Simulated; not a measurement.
# How atoms move in liquid silicon

76 atoms of silicon, liquid at about 1760 K and 2.57 g/cm³, followed by molecular dynamics with forces from PBE+D3(BJ). The left panel shows the mean square of the distance that atoms have moved after a given time, the right one g(r), the number of pairs at each distance against that of a uniform spread, up to 5.5 Å.

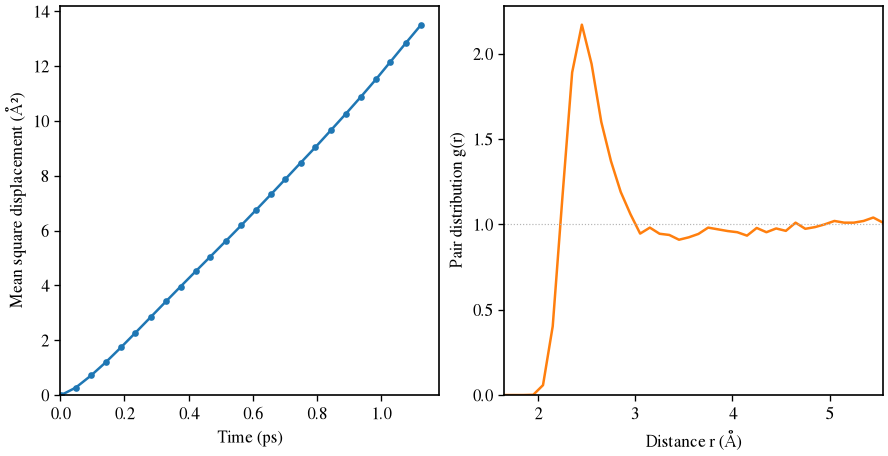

Si reaches 13.5 Å² after 1.1 ps. The slope of the second half, divided by six, gives a diffusion coefficient of about 2 × 10⁻⁴ cm²/s; a run this short in a cell this small gives such values only roughly. The first peak of g(r), at about 2.5 Å, is the distance to the nearest neighbours.

Unless a measurement is named, the values are calculated.

The run (dynamics of 1000 steps, PBE+D3(BJ), Si, 76 atoms, k-mesh 1×1×1, cutoff 420 eV) took 89 min on 4 threads of Arm Neoverse V2, shared host.
